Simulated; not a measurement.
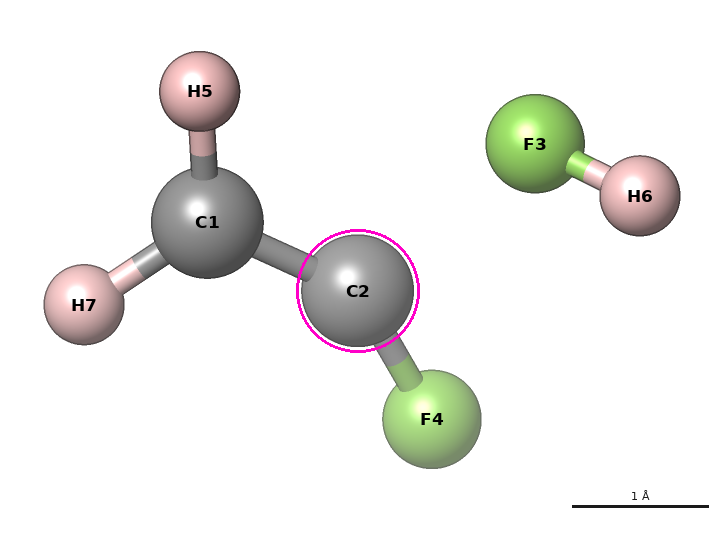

Orthographic view. Atoms fade into the background with distance from the viewer. The species has charge +1 and is a spin singlet. The geometry was computed by an optimisation with PBE-D4/def2-SVP. No frequency run is at hand to confirm it as a minimum.

Which atoms are bonded to the circled atom?

Answer. The circled atom is C2; it is bonded to C1, F4.

Which two atoms are farthest apart in space?

Answer. H6 and H7, 4.21 Å.

Which atom is farthest from the viewer?

Answer. F4, 0.9 Å behind the mean position.

Timing: the calculation behind this (7 atoms in its input) took 19 s of wall time on 2 threads of Arm Neoverse V1. The host was shared with other jobs. The program was a development build.
